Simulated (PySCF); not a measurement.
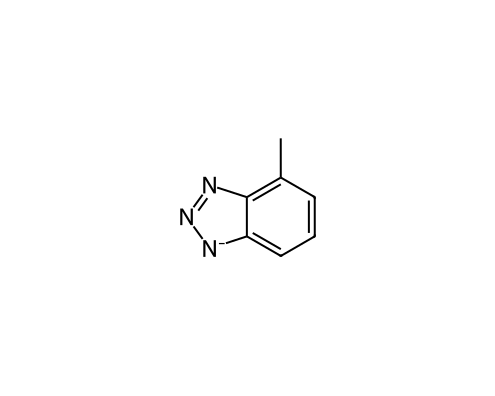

State: charge −1, singlet. The computed structure is the end point of a GFN2-xTB optimisation. No frequency run is at hand to confirm it as a minimum. Properties computed with CAM-B3LYP/def2-SVPD, gas phase (PySCF 2.14.0).

Q: Give the mean static polarisability at this level.

A: 107.6 bohr³.

Q: Give the HOMO energy (Kohn–Sham orbital) at this level.

A: −2.96 eV.

The TDDFT CAM-B3LYP/def2-SVPD run behind this (16 atoms in its input) took 2.2 min of wall time on one thread of AMD EPYC, with a peak memory of 1.2 GiB. The host was shared with other jobs.
